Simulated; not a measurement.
# AlAs and InAs mixed: the bands of Al₇InAs₈

An alloy of AlAs and InAs with 12.5 % of InAs (Al₇InAs₈, 16 atoms in one periodic arrangement; its atoms are relaxed, its cell lies between those of the end members). It has the zinc-blende structure. The map gives the weight that the alloy's states hold at each wave vector k of the two-atom cell. For this picture levels are drawn 120 meV wide (full width at half height); dark means much weight. Calculated with the LDA functional (a plane-wave cutoff of 420 eV and 4 × 4 × 4 k-points). Zero is the highest filled state on the path.

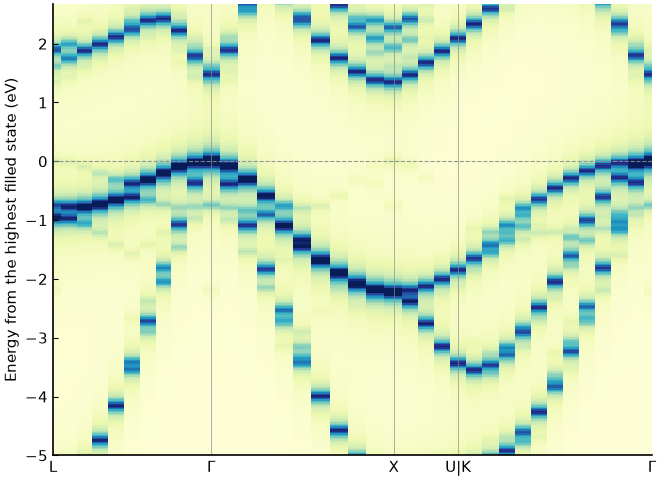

Listed are the band edges at the labelled points, among levels that hold over a fifth of a state. Levels within 0.08 eV are counted together, so the share can exceed one. Of the labelled points, X has the lowest empty level, at 1.35 eV.

```
point  highest filled level (eV)  small-cell states held  lowest empty level (eV)  small-cell states held 
    L                      −0.75                    0.68                     1.90                     0.76
    Γ                       0.00                    2.65                     1.48                     0.89
    X                      −2.20                    1.97                     1.35                     0.93
    U                      −1.85                    0.94                     2.09                     0.96
    K                      −1.85                    0.94                     2.09                     0.96
```

The functional lowers Γ against X, so which of the two valleys is lower can differ in the real alloy. Semilocal gaps are too small as a rule, and one small cell can't show the smooth broadening of a true random alloy. Spin–orbit coupling is left out; with As and In it would split and shift some states.

The run (SCF, states at listed k-points and DOS, LDA, Al7InAs8, 16 atoms, k-mesh 4×4×4, cutoff 420 eV) took 52 s on 4 threads of Arm Neoverse V1, shared host.
